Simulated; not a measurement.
**Single-point calculation of ScAlSbP$_{3}$**

- system: ScAlSbP$_{3}$ (12 atoms in the cell)
- method: DFT PBE, scalar-relativistic, plane waves, PAW, no spin polarisation

The structure was made by a generator, so it may or may not be a known phase. Figures and captions count atoms from 1; the log counts them from 0 in places.

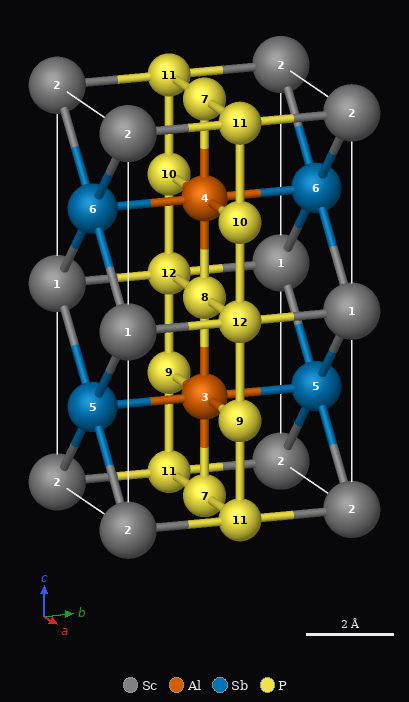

Fig. 1: The input geometry (ball-and-stick view of the cell of the calculation, seen slightly off an axis; atoms are numbered from 1 in the order of the input).

The input
```yaml
crystal:
  lattice:
    - [0.0, 4.7398190567, 0.0]
    - [0.0, 0.0, 5.5136146566]
    - [9.4796381133, 0.0, 0.0]
  atoms:
    - { symbol: Sc, position: [0.0, 0.0, 0.5] }
    - { symbol: Sc, position: [0.0, 0.0, 1.0] }
    - { symbol: Al, position: [0.5, 0.5, 0.25] }
    - { symbol: Al, position: [0.5, 0.5, 0.75] }
    - { symbol: Sb, position: [0.5, 0.0, 0.25] }
    - { symbol: Sb, position: [0.5, 0.0, 0.75] }
    - { symbol: P, position: [0.5, 0.5, 0.0] }
    - { symbol: P, position: [0.5, 0.5, 0.5] }
    - { symbol: P, position: [0.0, 0.5, 0.25] }
    - { symbol: P, position: [0.0, 0.5, 0.75] }
    - { symbol: P, position: [0.0, 0.5, 0.0] }
    - { symbol: P, position: [0.0, 0.5, 0.5] }
basis:
  ecutwfc: 420
kpoints:
  mp_grid: { grid: [6, 4, 4] }
hamiltonian:
  xc: pbe
scf:
  occupations: { method: gaussian, width: 0.2 }
  lower_state_search: "off"
output:
  forces: true
  stress: true
  eigenvalues: true
```

Hardware: 1 thread of Intel Xeon (Granite Rapids), 176 GiB of memory available, shared host.

Launched with:
```bash
dft run input.yaml --threads 1 --pin off --max-ram 2560MiB --backend cpu --events-out ev --progress --plain --runs-dir out
```

What the program printed
```
Engine: dft, x86_64-unknown-linux-gnu
Pseudopotentials: kind: paw
Pseudopotential: Sc, paw, valence charge 11, recommended cutoff 420 eV (normal), Sc.paw
Pseudopotential: Al, paw, valence charge 3, recommended cutoff 420 eV (normal), Al.paw
Pseudopotential: Sb, paw, valence charge 15, recommended cutoff 420 eV (normal), Sb.paw
Pseudopotential: P, paw, valence charge 5, recommended cutoff 420 eV (normal), P.paw
Functional definition: PBE
  parameter kappa = 0.804
  parameter beta = 0.06672455060314922
  exchange = pbe_x(kappa = kappa, mu = beta*pi^2/3)
  correlation = pbe_c(beta = beta)
Crystal: 12 atoms, lattice volume = 247.736 Å³
Basis set: ecut = 420 eV, 4807 PW (Γ), exchange–correlation on 64×80×128 points (8 copies of the dense FFT grid, shifted against one another)
Bands: 56, of which v1, the nominal top of the filled ones, is band 44 counted from 1 (43 counted from 0)
Symmetry: 16 space group operations
Space group: P4/mmm (ITA 123), of the structure as read, at distance tolerance 6.3e-5 Å
k-points: 36 of 96
Non-local potential: Sc, projectors of the file, l = 0: 3, l = 1: 2, l = 2: 3, l = 3: 1
Non-local potential: Al, projectors of the file, l = 0: 2, l = 1: 2, l = 2: 1
Non-local potential: Sb, projectors of the file, l = 0: 2, l = 1: 2, l = 2: 2, l = 3: 2
Non-local potential: P, projectors of the file, l = 0: 2, l = 1: 2, l = 2: 2
PAW form: soft (Blöchl's): semilocal exchange-correlation on the pseudo side does not see the compensation charge
PAW one-centre angular grid: Sc, 590 points (default); XC on 64 Gauss nodes
PAW one-centre angular grid: Al, 110 points (default); XC on 64 Gauss nodes
PAW one-centre angular grid: Sb, 590 points (default); XC on 64 Gauss nodes
PAW one-centre angular grid: P, 110 points (default); XC on 64 Gauss nodes
Initial density: superposition of atomic densities (neutral atoms: chi_scale 0, normalization atom), corrected by the library's trained network
Initial wavefunctions: pseudopotential atomic-orbital guess
Functional: x = pbe(κ = 0.804, μ = 0.2195149727645171), c = pbe(β = 0.06672455060314922)
SCF iter   1: F=—  HF=-22850.266976 eV  |F-HF|=—  |Δ(HF+E_count)|=         —  Δρ=3.94e-3  dr2=1.52e-1  ethr=1.77e-3  ⟨swp⟩=8.4  Hψ=9573  notcnv=0
preconditioner: auto → Kerker (q_TF=auto, 2.296 Å⁻¹)  [metal: Δε(μ)=0.014 eV  Ē_g=6.426 eV  σ=0.200 eV  W_gap=0.04  n_scr=52 (ndim 8)  ℏωp=17.0 eV  f_vac=0.000  D(μ)=6.80/eV (n_scr^D=46)]
SCF iter   2: F=—  HF=-22850.250972 eV  |F-HF|=—  |Δ(HF+E_count)|=   1.60e-2  Δρ=2.16e-3  dr2=5.10e-2  ethr=1.73e-4  ⟨swp⟩=1.8  Hψ=2520  notcnv=0  defer=4
SCF iter   3: F=—  HF=-22850.243597 eV  |F-HF|=—  |Δ(HF+E_count)|=   7.37e-3  Δρ=3.91e-4  dr2=1.31e-3  ethr=5.79e-5  ⟨swp⟩=2.0  Hψ=2376  notcnv=1  defer=4
SCF iter   4: F=—  HF=-22850.243411 eV  |F-HF|=—  |Δ(HF+E_count)|=   1.87e-4  Δρ=1.15e-4  dr2=7.61e-5  ethr=1.49e-6  ⟨swp⟩=2.3  Hψ=2755  notcnv=0  defer=4
SCF iter   5: F=—  HF=-22850.242919 eV  |F-HF|=—  |Δ(HF+E_count)|=   4.92e-4  Δρ=2.87e-5  dr2=3.38e-6  ethr=8.65e-8  ⟨swp⟩=2.0  Hψ=2872  notcnv=0  defer=6
SCF iter   6: F=—  HF=-22850.242918 eV  |F-HF|=—  |Δ(HF+E_count)|=   3.38e-7  Δρ=8.86e-6  dr2=3.67e-7  ethr=3.84e-9  ⟨swp⟩=2.1  Hψ=2862  notcnv=0  defer=7
SCF iter   7: F=-22850.242918 eV  HF=-22850.242918 eV  |F-HF|=2.76e-10  |Δ(HF+E_count)|=   1.58e-8  Δρ=2.58e-6  dr2=2.16e-8  ethr=1.14e-10  ⟨swp⟩=12.5  Hψ=9715  notcnv=0
SCF 1 converged in 7 iterations: F = -22850.242918 eV  dr2 = 2.16e-8
  greatest PAW one-centre occupation: 0.998 electrons in one spin orbital (limit 2), on the Sc atom at site 1 (counted from 0), in its partial waves of l = 0
SCF converged after 7 iterations
Free energy (F): -22850.242918 eV
Harris-Foulkes:  -22850.242918 eV  (|F-HF|=2.76e-10)
Internal energy: -22850.094406 eV  (E = F + TS)
E sigma→0 (E₀):  -22850.168662 eV
Entropy (-TS):   -0.148513 eV (-12.376 meV/atom)
Fermi energy:    8.741283 eV
--- Per-component energies (eV) ---
  E_band       = -626.493761
  E_kinetic    = 1405.563074
  E_local      = -5634.707123  (includes V_loc(G=0)·N_el)
  E_nonlocal   = 1112.908893
  E_hartree    = 2320.061988
  E_xc         = -935.350768
  E_vxc        = -875.488882  (∫ρ·V_xc dr)
  E_paw        = -15412.933015  (= ΣΔE_a)
  E_vpaw       = -1274.891519  (= ΣTr[D̂ρ^β])
  E_aug_tail   = 0.000033  (compensation charges beyond the density's cutoff)
  E_ewald      = -5705.637487
  E_smearing   = -0.148513  (= −TS)
  E_closure    = 0.000000  (closes the sum)
  Σ components = -22850.242918   (vs F -22850.242918, Δ=0.00e0)
--- Forces (eV/Å), atoms counted from 1 ---
  atom   1  Sc     0.00000000    -0.00000000     0.00000000
  atom   2  Sc     0.00000000     0.00000000     0.00000000
  atom   3  Al     0.00000000     0.00000000     0.00000000
  atom   4  Al     0.00000000     0.00000000     0.00000000
  atom   5  Sb     0.00000000     0.00000000     0.00000000
  atom   6  Sb     0.00000000     0.00000000     0.00000000
  atom   7  P      0.00000000    -0.00000000    -0.00000000
  atom   8  P      0.00000000    -0.00000000    -0.00000000
  atom   9  P      0.00000000     0.00000000     0.00000000
  atom  10  P      0.00000000     0.00000000     0.00000000
  atom  11  P      0.00000000     0.00000000    -0.00000000
  atom  12  P      0.00000000    -0.00000000    -0.00000000
  max |Σ_I F_I| component: 6.31e-30 eV/Å
--- Stress (GPa, compression-positive) ---
       -0.170492       0.000000       0.000000
        0.000000      -0.138526       0.000000
        0.000000       0.000000       0.430021
  P = ⅓ Tr σ = 0.0403 GPa (0.403 kbar)
--- Band table (eV; the first three rows and the last of 36) ---
  k-point 0: bands = ["-42.0050", "-42.0049", "-20.6070", "-20.6043", "-20.6026", "-20.6010", "-20.5579", "-20.5578", "-19.6658", "-19.6640", "-19.6216", "-19.6215", "-19.6206", "-19.6205", "-19.5986", "-19.5946", "-19.5874", "-19.5863", "-5.4192", "-4.4518", "-3.1749", "-0.6611", "-0.4859", "0.2453", "0.8134", "1.9650", "1.9668", "1.9685", "2.6871", "3.1996", "4.3023", "4.4334", "4.6947", "4.7265", "6.0772", "6.2240", "6.2250", "7.1926", "7.9935", "8.0620", "8.4823", "8.5010", "8.5875", "8.6797", "8.8674", "8.8676", "9.0323", "9.1242", "9.1246", "9.1248", "9.3157", "9.4229", "10.1055", "10.2983", "10.4986", "10.5984"]
  k-point 1: bands = ["-42.0050", "-42.0049", "-20.6063", "-20.6038", "-20.6032", "-20.6015", "-20.5578", "-20.5578", "-19.6655", "-19.6643", "-19.6216", "-19.6215", "-19.6205", "-19.6205", "-19.5980", "-19.5952", "-19.5872", "-19.5864", "-5.3320", "-4.7059", "-2.7609", "-1.0625", "-0.4583", "0.0387", "0.9935", "1.4430", "2.0373", "2.5230", "3.0660", "3.2866", "3.9704", "4.5971", "4.6778", "5.3329", "5.8719", "5.9073", "6.3637", "6.7842", "6.9244", "7.8631", "8.0715", "8.1418", "8.3169", "8.6212", "9.0324", "9.1510", "9.2858", "9.4355", "9.4647", "9.5083", "9.7241", "9.8403", "10.0311", "10.3740", "10.5832", "11.1389"]
  k-point 2: bands = ["-42.0050", "-42.0050", "-20.6048", "-20.6048", "-20.6027", "-20.6027", "-20.5578", "-20.5578", "-19.6649", "-19.6649", "-19.6216", "-19.6216", "-19.6205", "-19.6205", "-19.5966", "-19.5966", "-19.5868", "-19.5868", "-5.0790", "-5.0790", "-1.9335", "-1.9335", "-0.2581", "-0.2581", "1.2233", "1.2233", "2.2422", "2.2422", "3.5462", "3.5462", "4.3364", "4.3364", "5.2390", "5.2390", "5.5887", "5.5887", "6.1599", "6.1599", "7.1894", "7.1894", "7.9678", "7.9678", "8.2951", "8.2951", "9.2165", "9.2165", "9.5585", "9.5585", "9.8058", "9.8058", "9.9075", "9.9075", "10.5989", "10.5989", "10.6913", "10.6913"]
  k-point 35: bands = ["-42.0049", "-42.0049", "-20.6054", "-20.6054", "-20.6045", "-20.6045", "-20.5596", "-20.5596", "-19.6638", "-19.6638", "-19.6218", "-19.6218", "-19.6206", "-19.6206", "-19.5968", "-19.5968", "-19.5859", "-19.5859", "-3.9791", "-3.9791", "-2.7884", "-2.7884", "-0.9344", "-0.9344", "-0.1759", "-0.1759", "1.7876", "1.7876", "3.7987", "3.7987", "5.1521", "5.1521", "5.5783", "5.5783", "6.0297", "6.0297", "6.8449", "6.8449", "8.1660", "8.1660", "8.6935", "8.6935", "8.9729", "8.9729", "8.9782", "8.9782", "9.2203", "9.2203", "9.9746", "9.9746", "10.0507", "10.0507", "10.5068", "10.5068", "10.6416", "10.6416"]
```

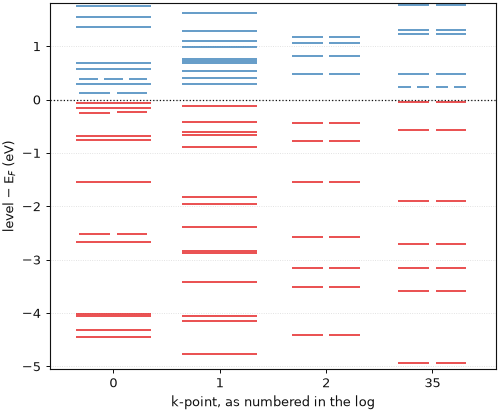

Fig. 2: Kohn–Sham levels near the Fermi level (dotted) at the few k-points that the log prints; levels within 0.02 eV of each other stand side by side. The system is metallic on the full mesh.

Summary

- outcome: converged
- space group (tolerance 0.01 Å): P4/mmm (123)
- electrons treated: 88
- free energy: −22850.2429 eV
- Fermi energy: 8.741 eV
- gap on the k-point mesh: none (metallic)
- pressure: 0.04 GPa
- largest force (length of the vector): under 0.001 eV/Å
- wall time: 16 s
- peak memory: 0.72 GiB
